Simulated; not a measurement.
# B3LYP/6-31G(d) (spherical functions) run of C4H8 (methylcyclopropane)

What is the electronic atomisation energy of C4H8 (methylcyclopropane) at B3LYP/6-31G* (spherical functions)? 

The results are computed with an electronic-structure code.

30 further runs of the same task are left out: 30 set aside as unsound or not needed.

### Step 1. Starting point

C4H8: 12 atoms, total charge 0, spin state singlet. SMILES: `CC1CC1`. The shape is that of a PBE0-D4/def2-TZVP optimisation.

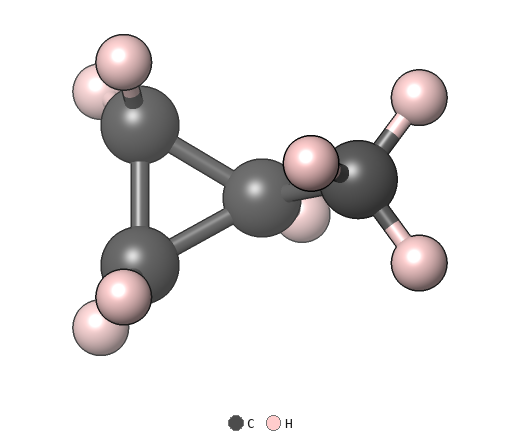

Viewed from a chosen angle; carbon dark grey, hydrogen pink.

### Step 2. A single-point energy at B3LYP/6-31G(d) (spherical functions)

job.yaml

```yaml
crystal:
  periodic: [false, false, false]
  atoms:
    - {symbol: C, position_ang: [-0.930100, 1.036200, -0.440400]}
    - {symbol: C, position_ang: [-0.402900, -0.134500, 0.337700]}
    - {symbol: C, position_ang: [1.045700, -0.195600, 0.710600]}
    - {symbol: C, position_ang: [0.495500, -1.131900, -0.325100]}
    - {symbol: H, position_ang: [-1.829400, 0.769600, -1.002800]}
    - {symbol: H, position_ang: [-1.181000, 1.872900, 0.217600]}
    - {symbol: H, position_ang: [-0.184100, 1.390700, -1.157200]}
    - {symbol: H, position_ang: [-1.092100, -0.541300, 1.071500]}
    - {symbol: H, position_ang: [1.317400, -0.603500, 1.676300]}
    - {symbol: H, position_ang: [1.683100, 0.612900, 0.371600]}
    - {symbol: H, position_ang: [0.763100, -0.952500, -1.360100]}
    - {symbol: H, position_ang: [0.391900, -2.178100, -0.065700]}
basis:
  gaussian:
    orbitals: 6-31G_st_-spherical.json
hamiltonian:
  xc: {name: B3LYP}
accuracy: high
output: {orbitals: {seedname: orbitals}}
```

The basis set 6-31G* is read from a file made from the Basis Set Exchange's data (not shown).

Run with:

```bash
dft run job.yaml --threads 1 --pin off --max-ram 3480MiB --events-out events.jsonl --progress --plain --runs-dir runs
```

Standard output:

```text
Warning: RAYON_NUM_THREADS=1 ignored (pool sized by the plan → 1); use --threads N
Functional definition: B3LYP
  name "B3LYP"
  parameter a0 = 0.2
  parameter ax = 0.72
  parameter ac = 0.81
  exchange = (1 - a0 - ax)*slater_x + ax*b88_x + a0*exact_x
  correlation = (1 - ac)*vwn_rpa_c + ac*lyp_c
1862 factors; integrals over basis functions are off by at most 3.2e-9 eV
mean field evaluation 1: about -4270.8523 eV, gradient 5.2e1 eV
mean field evaluation 2: about -4267.9938 eV, gradient 6.2e1 eV
mean field evaluation 4: about -4277.8706 eV, gradient 1.8e0 eV
mean field evaluation 8: about -4277.8703 eV, gradient 8.1e-2 eV
mean field evaluation 16: about -4277.8703 eV, gradient 8.9e-7 eV
mean field -4277.87034478 eV, -157.2088355260 hartree, gradient 1.1e-8 eV, S^2 0.000000; 0 other end points of the search recorded, 0 dependent functions left out
reference -4277.87037854 eV, -157.2088367666 hartree; 16, 16 occupied and 56, 56 virtual orbitals, 1862 factors
Total energy: -4277.87037854 eV, -157.2088367666 hartree
```

Run time: 6 s. Hardware: 1 thread of Arm Neoverse V1, shared host; peak memory 0.23 GiB.

### Step 3. The C atom, same level

molecule.yaml

```yaml
crystal:
  periodic: [false, false, false]
  atoms:
    - {symbol: C, position_ang: [0.000000, 0.000000, 0.000000]}
basis:
  gaussian:
    orbitals: 6-31G_st_-spherical.json
magnetization:
  spin_polarized: true
  initial_magnetization: 2
hamiltonian:
  xc: {name: B3LYP}
accuracy: high
```

The basis set 6-31G* is read from a file made from the Basis Set Exchange's data (not shown).

Run with:

```bash
dft run molecule.yaml --threads 1 --pin off --max-ram 3480MiB --events-out events.jsonl --progress --plain --runs-dir runs
```

Standard output:

```text
Warning: RAYON_NUM_THREADS=1 ignored (pool sized by the plan → 1); use --threads N
[... 7 set-up lines as earlier in the session ...]
96 factors; integrals over basis functions are off by at most 1.1e-9 eV
mean field evaluation 1: about -1029.7320 eV, gradient 3.6e0 eV
mean field evaluation 2: about -1029.7994 eV, gradient 1.0e0 eV
mean field evaluation 4: about -1029.8062 eV, gradient 2.3e-1 eV
mean field evaluation 8: about -1029.8066 eV, gradient 6.7e-6 eV
mean field -1029.80656969 eV, -37.8446934081 hartree, gradient 9.8e-9 eV, S^2 2.001951; 0 other end points of the search recorded, 0 dependent functions left out
reference -1029.80658741 eV, -37.8446940593 hartree; 4, 2 occupied and 10, 12 virtual orbitals, 96 factors
Total energy: -1029.80658741 eV, -37.8446940593 hartree
```

It took 0.32 s on 1 thread of Arm Neoverse V1, shared host.

### Step 4. The H atom, same level

in.yaml

```yaml
crystal:
  periodic: [false, false, false]
  atoms:
    - {symbol: H, position_ang: [0.000000, 0.000000, 0.000000]}
basis:
  gaussian:
    orbitals: "6-31G*"
magnetization:
  spin_polarized: true
  initial_magnetization: 1
hamiltonian:
  xc: {name: B3LYP}
accuracy: high
```

Run the same way, it converges to -0.50027 Eh (log not shown).

### Step 5. What came out

At B3LYP/6-31G* (spherical functions):

| quantity | value |
| --- | --- |
| molecule: total energy | -157.20884 Eh |
| molecule: HOMO energy | -7.41 eV |
| molecule: LUMO energy | 2.80 eV |
| molecule: HOMO–LUMO gap | 10.21 eV |
| C atom: total energy | -37.84469 Eh |
| C atom: ⟨S²⟩ | 2.002 |
| H atom: total energy | -0.50027 Eh |
| H atom: ⟨S²⟩ | 0.750 |
| electronic atomisation energy | 49.739 eV |

What this shows: Taking the molecule apart into free atoms costs 49.74 eV (1147 kcal/mol), before zero-point energy and without spin-orbit coupling.
